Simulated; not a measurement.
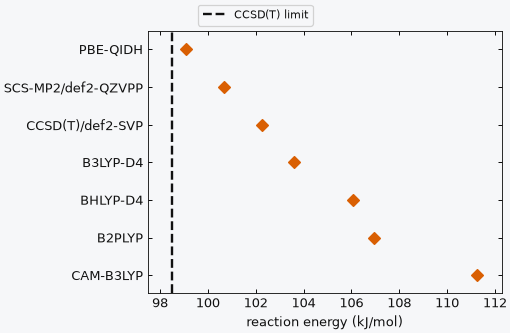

Electronic reaction energy of C₃H₉FSi (C[Si](C)(C)F) + NH₃ (N) → C₃H₁₁NSi (C[Si](C)(C)N) + HF (F) (SMILES in brackets) at several levels (functionals in def2-TZVPP unless a basis is named), isolated molecules at PBE0-D4 triple-zeta geometries, minima by their frequencies, no zero-point or thermal terms. The line is frozen-core CCSD(T) at the basis limit (MP2 extrapolated from triple and quadruple zeta, plus CCSD(T) less MP2 in a smaller set). PBE-QIDH and B2PLYP hold a correlation term that converges slowly with the basis, so part of the distance to the limit is basis error. No dispersion term is added to PBE-QIDH, B2PLYP and CAM-B3LYP. The distance of SCS-MP2/def2-QZVPP and CCSD(T)/def2-SVP to the limit includes basis error.

**Which level comes closest to the line (CCSD(T) limit), and which misses most?**

Closest PBE-QIDH (99.1 kJ/mol), against 98.5 kJ/mol; farthest CAM-B3LYP (111.3 kJ/mol).

**Give the values.**

```
             level  kJ/mol  less CCSD(T) limit
          PBE-QIDH    99.1                 0.6
SCS-MP2/def2-QZVPP   100.7                 2.2
  CCSD(T)/def2-SVP   102.3                 3.8
          B3LYP-D4   103.6                 5.1
          BHLYP-D4   106.1                 7.6
            B2PLYP   107.0                 8.5
         CAM-B3LYP   111.3                12.8
     CCSD(T) limit    98.5                 0.0
```
